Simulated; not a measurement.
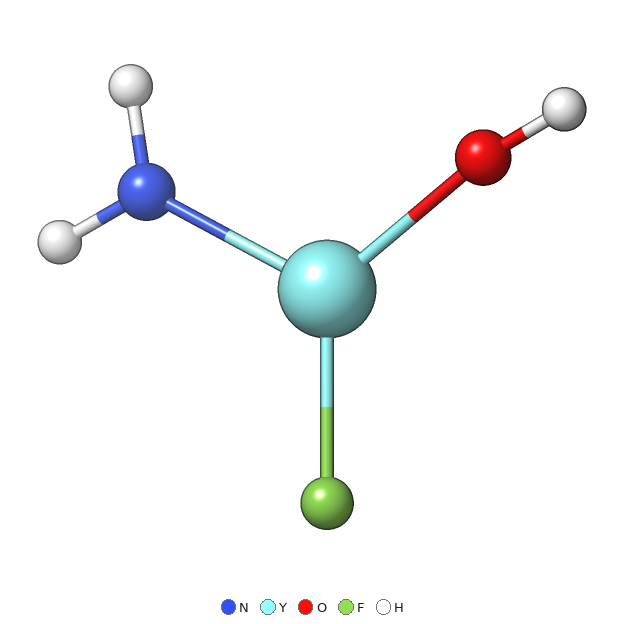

Starting geometry of the run.

The calculation was set up as follows.

```yaml
crystal:
  periodic: [false, false, false]
  atoms:
    - {symbol: N, position_ang: [-1.140573, 1.019577, 0.352537]}
    - {symbol: Y, position_ang: [0.029076, -0.655262, -0.293353]}
    - {symbol: O, position_ang: [2.031772, -0.524360, -0.048115]}
    - {symbol: F, position_ang: [-0.953034, -2.225900, -1.088525]}
    - {symbol: H, position_ang: [-2.148505, 1.112899, 0.302184]}
    - {symbol: H, position_ang: [-0.798072, 1.876697, 0.770092]}
    - {symbol: H, position_ang: [2.979337, -0.603662, 0.005180]}
basis:
  gaussian: {orbitals: def2-SVP}
hamiltonian: {xc: {name: PBE}, dispersion: d3bjatm}
md: {timestep: 0.5 fs, n_steps: 50, ensemble: nvt_nose_hoover, temperature: 500, initial_velocities: maxwell_boltzmann, seed: 153}
```

It was started with:

```sh
dft run in.yaml --threads 2 --pin off --events-out ev --progress --plain --max-ram 32768MiB --backend cpu
```

What the program printed (its end):

```
mean field -7339.13338466 eV, -269.7081772430 hartree, gradient 1.8e-5 eV, S^2 0.000000; 1 other end points of the search recorded, 0 dependent functions left out
the calculation of the forces begins
reference -7339.13345294 eV, -269.7081797522 hartree; 19, 19 occupied and 69, 69 virtual orbitals, 926 factors
md step    50: t =    25.00 fs  T =   235.7 K  F+E_penalty+E_count = -7339.22667925 eV  E_kin = 0.152306 eV  conserved = -7339.07737230 eV  (28 SCF iters)
Total energy: -7339.22674753 eV, -269.7116082650 hartree
Atom 0 at    -1.145916     0.969002     0.326945 Å, force    -0.389058     1.683921     0.441900 eV/Å
Atom 1 at     0.044482    -0.670387    -0.295308 Å, force     0.349138     0.251672    -0.017629 eV/Å
Atom 2 at     2.091548    -0.422253    -0.023740 Å, force    -0.773719    -0.131411    -0.041109 eV/Å
Atom 3 at    -1.048642    -2.170847    -1.080412 Å, force     0.060887    -0.189752     0.025155 eV/Å
Atom 4 at    -2.173671     0.842809     0.405908 Å, force     0.202939     0.010587    -0.138136 eV/Å
Atom 5 at    -1.009648     2.001833     0.567074 Å, force    -0.010148    -1.494810    -0.243113 eV/Å
Atom 6 at     2.784700    -1.080209     0.092720 Å, force     0.559960    -0.130207    -0.027068 eV/Å
Dipole moment:     0.099841     0.041300     0.160005 e Å
```

Self-consistency was reached.

The run behind this (7 atoms in its input) needed 96 s on 2 threads (processor not recorded). The program was a development build.
